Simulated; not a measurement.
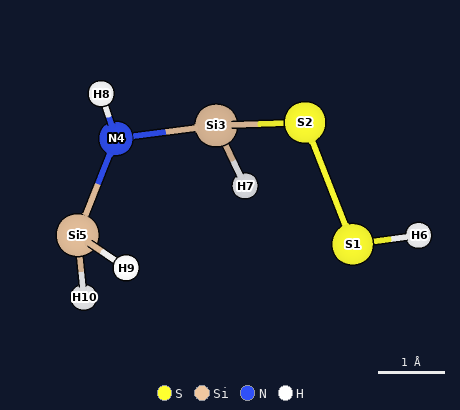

Starting structure of Si₂NH₅S₂. Style: ball-and-stick. Shown face on.

The run was meant to prepare an end point of a later path (torsion) calculation, from a guessed geometry; whether the relaxed structure still is that end point isn't judged here.

The calculation used RKS PBE0/6-31G.

Input
```yaml
crystal:
  periodic: [false, false, false]
  atoms:
    - { symbol: S, position_ang: [-0.8925, 2.0771, 1.0542] }
    - { symbol: S, position_ang: [0.4372, 0.8409, 1.8629] }
    - { symbol: Si, position_ang: [-0.1594, -0.9989, 0.8654] }
    - { symbol: "N", position_ang: [0.9664, -1.2346, -0.3361] }
    - { symbol: Si, position_ang: [0.7948, -0.5457, -1.7845] }
    - { symbol: H, position_ang: [-1.988, 1.8892, 1.8428] }
    - { symbol: H, position_ang: [-1.5357, -0.9883, 0.5104] }
    - { symbol: H, position_ang: [1.8884, -1.2378, -0.0039] }
    - { symbol: H, position_ang: [1.0836, 0.9266, -1.6074] }
    - { symbol: H, position_ang: [-0.5118, -0.7798, -2.4009] }
basis:
  gaussian: { orbitals: "6-31G" }
hamiltonian:
  xc: pbe0
relax:
  f_tol: 0.015
  max_steps: 40
```

Run as
```bash
dft run input.yaml --threads 1 --pin off --max-ram 2048MiB --backend cpu --events-out ev --progress --plain --runs-dir out
```

**What does the optimiser find from here?**

After 34 accepted moves (35 points after the start) the energy has fallen by 103.0 kcal/mol. The largest force component goes from 4.9 to 0.011 eV/Å. The line search rejected the trial step at point 25 of the run, counted from 0. The forces were under the threshold at step 31 (counted from 0), but the run went on from there. The largest move after the best rigid fit is that of Si3, 1.81 Å. By element the largest moves are Si 1.81 Å, H 1.68 Å, S 0.60 Å, N 0.35 Å. Among the contacts that change: Si3–H7 1.421 → 4.066 Å, Si5–H7 3.301 → 1.498 Å, Si3–Si5 2.853 → 3.359 Å, S1–S2 1.988 → 2.255 Å. New bonds form: Si5–H7 (3.30 → 1.50 Å). Bonds break: Si3–H7 (1.42 → 4.07 Å). Bond angles that change, for instance: Si3–N4–Si5 121.1° → 139.5°, S1–S2–Si3 99.0° → 116.9°, N4–Si5–H10 113.9° → 103.7°. Among other motions, groups turn about S2–Si3 by about 95°.

History of the run:

```json
{"step": "0", "E − E(0), kcal/mol": "0.00", "largest force component, eV/Å": "4.8882", "note": ""}
{"step": "1", "E − E(0), kcal/mol": "-37.88", "largest force component, eV/Å": "2.1764", "note": ""}
{"step": "2", "E − E(0), kcal/mol": "-49.73", "largest force component, eV/Å": "1.2509", "note": ""}
{"step": "3", "E − E(0), kcal/mol": "-52.41", "largest force component, eV/Å": "0.9430", "note": ""}
{"step": "4", "E − E(0), kcal/mol": "-55.11", "largest force component, eV/Å": "0.9265", "note": ""}
{"step": "5", "E − E(0), kcal/mol": "-57.04", "largest force component, eV/Å": "0.5238", "note": ""}
{"step": "6", "E − E(0), kcal/mol": "-59.65", "largest force component, eV/Å": "0.6098", "note": ""}
{"step": "7", "E − E(0), kcal/mol": "-64.91", "largest force component, eV/Å": "0.7730", "note": ""}
{"step": "8", "E − E(0), kcal/mol": "-70.65", "largest force component, eV/Å": "0.8236", "note": ""}
{"step": "9", "E − E(0), kcal/mol": "-73.30", "largest force component, eV/Å": "0.7222", "note": ""}
{"step": "10", "E − E(0), kcal/mol": "-74.84", "largest force component, eV/Å": "1.3341", "note": ""}
{"step": "11", "E − E(0), kcal/mol": "-75.62", "largest force component, eV/Å": "0.8545", "note": ""}
{"step": "13", "E − E(0), kcal/mol": "-81.79", "largest force component, eV/Å": "0.4087", "note": ""}
{"step": "14", "E − E(0), kcal/mol": "-86.20", "largest force component, eV/Å": "1.0651", "note": ""}
{"step": "15", "E − E(0), kcal/mol": "-90.72", "largest force component, eV/Å": "1.2365", "note": ""}
{"step": "17", "E − E(0), kcal/mol": "-97.50", "largest force component, eV/Å": "0.3676", "note": ""}
{"step": "18", "E − E(0), kcal/mol": "-99.09", "largest force component, eV/Å": "0.3007", "note": ""}
{"step": "19", "E − E(0), kcal/mol": "-99.93", "largest force component, eV/Å": "0.3269", "note": ""}
{"step": "21", "E − E(0), kcal/mol": "-101.48", "largest force component, eV/Å": "0.2820", "note": ""}
{"step": "22", "E − E(0), kcal/mol": "-101.89", "largest force component, eV/Å": "0.4480", "note": ""}
{"step": "23", "E − E(0), kcal/mol": "-102.53", "largest force component, eV/Å": "0.3694", "note": ""}
{"step": "24", "E − E(0), kcal/mol": "-102.89", "largest force component, eV/Å": "0.0741", "note": ""}
{"step": "26", "E − E(0), kcal/mol": "-102.94", "largest force component, eV/Å": "0.0190", "note": ""}
{"step": "27", "E − E(0), kcal/mol": "-102.95", "largest force component, eV/Å": "0.0354", "note": ""}
{"step": "28", "E − E(0), kcal/mol": "-102.95", "largest force component, eV/Å": "0.0311", "note": ""}
{"step": "30", "E − E(0), kcal/mol": "-102.96", "largest force component, eV/Å": "0.0158", "note": ""}
{"step": "31", "E − E(0), kcal/mol": "-102.96", "largest force component, eV/Å": "0.0106", "note": ""}
{"step": "32", "E − E(0), kcal/mol": "-102.97", "largest force component, eV/Å": "0.0237", "note": ""}
{"step": "34", "E − E(0), kcal/mol": "-102.97", "largest force component, eV/Å": "0.0247", "note": ""}
{"step": "35", "E − E(0), kcal/mol": "-102.97", "largest force component, eV/Å": "0.0109", "note": ""}
```

The structure at the end:

```xyz
10

S    -0.9691    2.0983    1.0707
S     0.6369    1.1454    2.3342
Si    1.4900   -0.8177    1.5991
N     0.8612   -1.1617   -0.0110
Si   -0.0986   -0.3476   -1.3227
H    -2.0344    1.6167    1.8006
H    -1.5692   -0.3471   -1.0383
H     1.1981   -2.0716   -0.3255
H     0.4094    1.0365   -1.5681
H     0.1587   -1.2025   -2.5361
```

The end point in the same view:

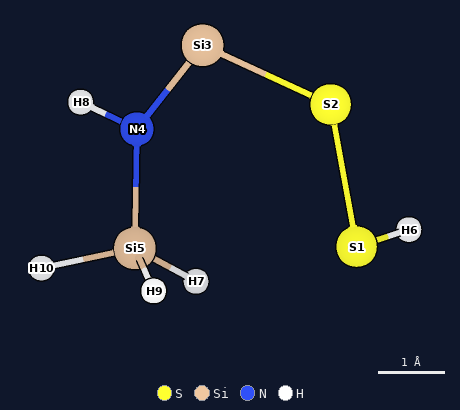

Cost: the PBE0/6-31G relaxation behind this (10 atoms in its input) took 3.2 min (wall time) on one thread of Arm Neoverse V1, with a peak memory of 0.17 GiB. The host was shared with other jobs. The program was a development build.
